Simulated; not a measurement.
**ZrAs3: from a guess to a relaxed structure**

Where does this trial cell of ZrAs3 go when cell and atoms are let free?

Computed with an electronic-structure code (DFT PBE, scalar-relativistic, plane waves, PAW, unless a step's input says otherwise).

### 1 The structure to begin with

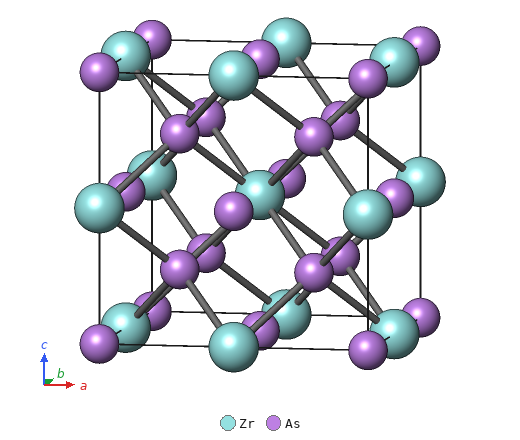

The starting structure, seen slightly off an axis (zirconium light teal, arsenic purple). Atoms on the faces are drawn again on the opposite ones. The cell drawn here is the conventional one.

As a file:

```xyz
4
Lattice="0.0000 3.6582 3.6582 3.6582 0.0000 3.6582 3.6582 3.6582 0.0000" Properties=species:S:1:pos:R:3 pbc="T T T"
Zr    3.6582    3.6582    3.6582
As    1.8291    1.8291    1.8291
As    5.4873    5.4873    5.4873
As    0.0000    0.0000    0.0000
```

The cell is invented: random cell by space group and Wyckoff sites (Fm-3m, No. 225). The dimensions are guesses.

### 2 A first look at the guess

The input, input.yaml:

```yaml
crystal:
  lattice:
    - [0.0, 3.6581828, 3.6581828]
    - [3.6581828, 0.0, 3.6581828]
    - [3.6581828, 3.6581828, 0.0]
  atoms:
    - { symbol: Zr, position: [0.5, 0.5, 0.5] }
    - { symbol: As, position: [0.25, 0.25, 0.25] }
    - { symbol: As, position: [0.75, 0.75, 0.75] }
    - { symbol: As, position: [0.0, 0.0, 0.0] }
basis:
  ecutwfc: 420
kpoints:
  mp_grid: { grid: [4, 4, 4] }
hamiltonian:
  xc: pbe
scf:
  occupations: { method: gaussian, width: 0.1 }
  lower_state_search: "off"
output:
  forces: true
  stress: true
  eigenvalues: true
```

Started as:

```bash
$ dft run input.yaml --threads 1 --pin off --max-ram 2048MiB --backend cpu --events-out ev --progress --plain --runs-dir out
```

Log, shortened:

```text
Warning: RAYON_NUM_THREADS=1 ignored (pool sized by the plan → 1); use --threads N
[...]
Pseudopotentials: kind: paw
Pseudopotential: Zr, paw, valence charge 12, recommended cutoff 420 eV (normal), Zr.paw
Pseudopotential: As, paw, valence charge 15, recommended cutoff 420 eV (normal), As.paw
Functional definition: PBE
[...]
Crystal: 4 atoms, lattice volume = 97.910 Å³
Basis set: ecut = 420 eV, 1917 PW (Γ), exchange–correlation on 72×72×72 points (8 copies of the dense FFT grid, shifted against one another)
Bands: 35, of which v1, the nominal top of the filled ones, is band 29 counted from 1 (28 counted from 0)
Symmetry: 48 space group operations
Space group: Fm-3m (ITA 225), of the structure as read, at distance tolerance 4.6e-5 Å
[...]
SCF converged after 7 iterations
Free energy (F): -18751.334897 eV
[...]
E sigma→0 (E₀):  -18751.322392 eV
Entropy (-TS):   -0.025010 eV (-6.252 meV/atom)
Fermi energy:    9.925670 eV
[...]
--- Forces (eV/Å), atoms counted from 1 ---
  atom   1  Zr     0.00000000    -0.00000000     0.00000000
  atom   2  As    -0.00000000     0.00000000    -0.00000000
  atom   3  As     0.00000000    -0.00000000    -0.00000000
  atom   4  As    -0.00000000     0.00000000    -0.00000000
[...]
--- Stress (GPa, compression-positive) ---
      -13.044574       0.000000       0.000000
        0.000000     -13.044574       0.000000
        0.000000       0.000000     -13.044574
  P = ⅓ Tr σ = -13.0446 GPa (-130.446 kbar)
--- Band table (eV; the first three rows and the last of 8) ---
[...]
```

Wall time 0.91 s (1 thread of AMD EPYC 9R45 (Zen 5), shared host); peak memory 0.41 GiB.

From the probe: pressure -13.0 GPa, largest force 0.00 eV/Å, gap on this mesh none (metal). A guess like this is first relaxed loosely on the coarse mesh.

(Continued in part 2 of 3.)
